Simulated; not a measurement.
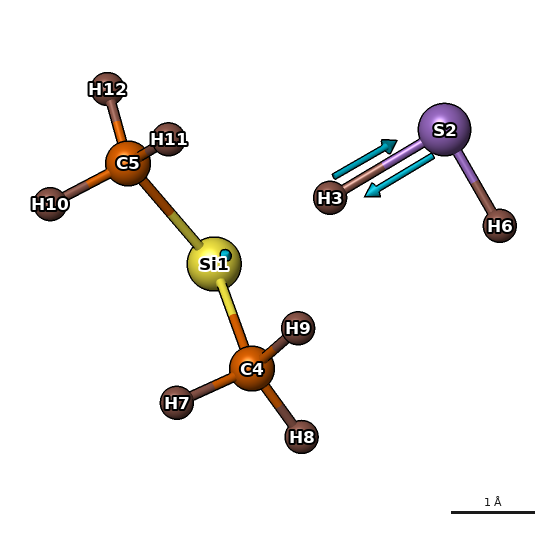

Arrows show the forces on the atoms, 0.7 Å of arrow for 1 eV/Å; forces under a tenth of the largest aren't drawn. Level of theory: PBE0-D4/def2-SVP.

Which bond do the forces act along most?

Answer. S2–H3, now 1.626 Å: the forces pull its atoms together, so a first step downhill shortens it.

List the force components in the frame of the picture (x right, y up, z towards the viewer), in eV/Å.

```
atom     Fx     Fy     Fz
 Si1   0.10   0.07   0.23
  S2  −1.21  −0.72   0.39
  H3   1.11   0.64  −0.62
  C4  −0.01   0.00   0.00
  C5  −0.01   0.00   0.00
  H6   0.00   0.01   0.00
  H7   0.00   0.00   0.00
  H8   0.00   0.00   0.00
  H9   0.00   0.00   0.00
 H10   0.00   0.00   0.00
 H11   0.00   0.00   0.00
 H12   0.00   0.00   0.00
```

Timing: the PBE0-D4/def2-SVP run behind this (12 atoms in its input) took 31 s (wall time) on 4 threads of AMD EPYC 9R45. The host was shared, and the program was a development build.
